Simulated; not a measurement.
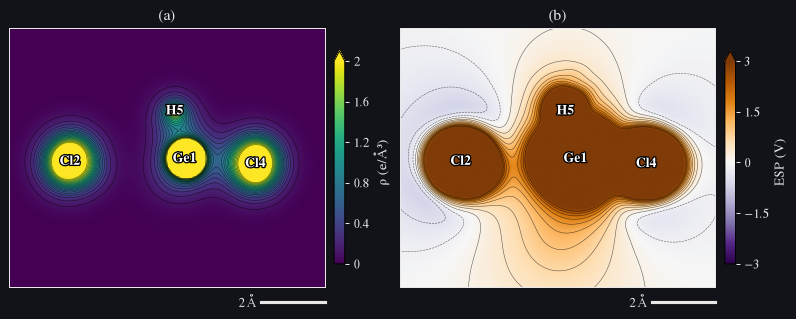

ClGeH$_{3}$S···HCl. (a) total electron density; (b) electrostatic potential on the plane of atoms Cl4, Ge1 and H5.

Theory: RKS PBE/def2-SVP.

```xyz
8

Ge   -0.0350    0.6262   -0.2116
Cl    0.7079   -0.7592    3.0834
H     1.0701   -0.4483   -0.2720
Cl   -0.2616    1.4308   -2.2249
H    -1.4190    0.1578    0.2786
S     0.5685    2.2871    1.2020
H     1.8650    2.3028    0.7802
H     0.7736    0.4952    2.6723
```

**Interpret the plot.**

The section cuts through Ge, Cl and H sites.
Ge–Cl (2.18 Å): the density is about 0.69 e/Å³ at the midpoint.
Ge–H (1.54 Å): ρ at the midpoint is about 1.1 e/Å³.
Outside the dense part of the complex the potential is most negative (−0.7 V) near Cl2.

Cost: the PBE/def2-SVP relaxation behind this (8 atoms in its input) took 8.1 s of wall time on 2 threads of Intel Xeon 6975P-C (Granite Rapids), with a peak memory of 0.17 GiB. The host was shared with other jobs. The program was a development build.
